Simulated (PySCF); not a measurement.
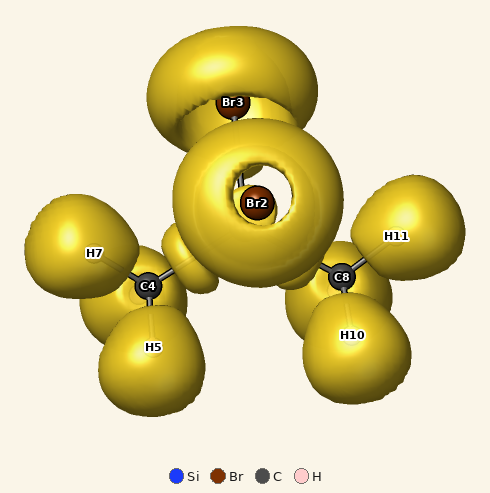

The picture shows: C2H6Br2Si (SMILES C[Si](C)(Br)Br). Isosurface of the electron localisation function at 0.8 (yellow), seen at a tilt. Only the valence region is drawn (cores and ρ < 0.01 e/Å³ removed).

Geometry: PBE0-D3(BJ)/def2-SVP.

Level of theory: PBE0/def2-SVPD, SCF density, gas phase in PySCF.

Input

```
{"job": {"kind": "uv", "xc": "PBE0", "basis": "def2-SVPD", "ip": false, "nstates": 10}, "charge": 0, "multiplicity": 1}
Si     0.509670    -0.006189     0.348249
Br     0.550690     0.014535     2.583415
Br     2.615214    -0.023805    -0.396613
C     -0.311410     1.555857    -0.241769
H     -1.358429     1.581264     0.097738
H     -0.288760     1.601002    -1.341585
H      0.208785     2.439211     0.155551
C     -0.327995    -1.572719    -0.208129
H     -0.390910    -1.598324    -1.307186
H     -1.345130    -1.623062     0.210426
H      0.236334    -2.453279     0.130794
```

Run with:

```sh
OMP_NUM_THREADS=1 python probes_run.py task.json out
```

Question: Identify the bonds, lone pairs and shells in this picture.

Answer: The surface consists of two regions between bonded Br–Si atoms (shared pairs), two regions between bonded C–Si atoms (shared pairs), six regions around hydrogen nuclei and two rings or bowls of non-bonding electrons around Br.

Values along some short contacts:
C–Si (1.86 Å): the ELF peaks at about 0.95 between the atoms: a shared electron pair. Si–Br (2.23 Å): the ELF peaks at about 0.90 between the atoms: a shared but strongly polarised pair.

Cost: the TDDFT PBE0/def2-SVPD run behind this (11 atoms in its input) took 49 s of wall time on one thread of Arm Neoverse V2, with a peak memory of 0.85 GiB. The host was shared with other jobs.
